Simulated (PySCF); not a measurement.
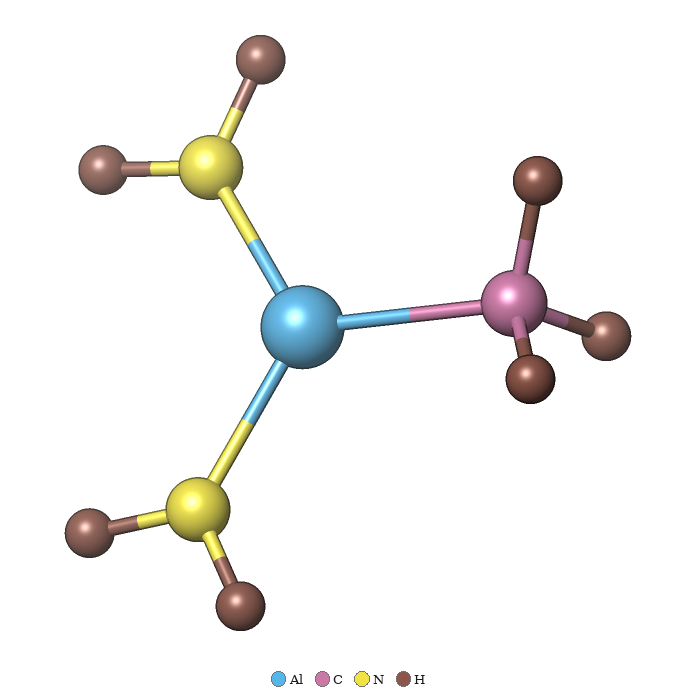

Computed geometry: PBE0-D4/def2-TZVP optimisation. No frequency run is at hand to confirm it as a minimum. Level of theory: CCSD(T)/CBS estimate, frozen core: MP2 correlation extrapolated from def2-TZVPP and def2-QZVPP, CCSD(T) minus MP2 from the smaller set (PySCF 2.14.0).

Computed properties:

The species is CH7AlN2.
- T1 diagnostic: 0.010
